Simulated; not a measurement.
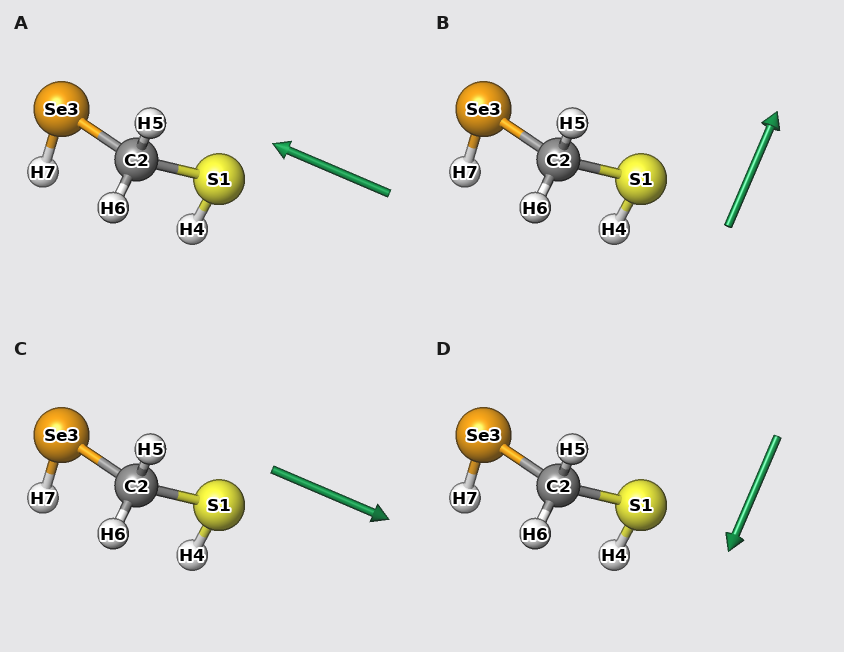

The same molecule four times, each with an arrow. Computed geometry: PBE-D4/def2-SVP optimisation. No frequency run is at hand to confirm it as a minimum. Method: RKS PBE-D4/def2-SVP.

**Which arrow points along the dipole moment, from the negative to the positive end?**

D. The dipole moment is 1.43 D; it points from the side of S1, Se3, H5 to the side of H6 (the outermost atoms at the two ends).

Time and hardware: a run of the calculation behind this (7 atoms in its input) took 20 s of wall time on 2 threads of Intel Xeon Platinum 8259CL. The host was shared, and the program was a development build.
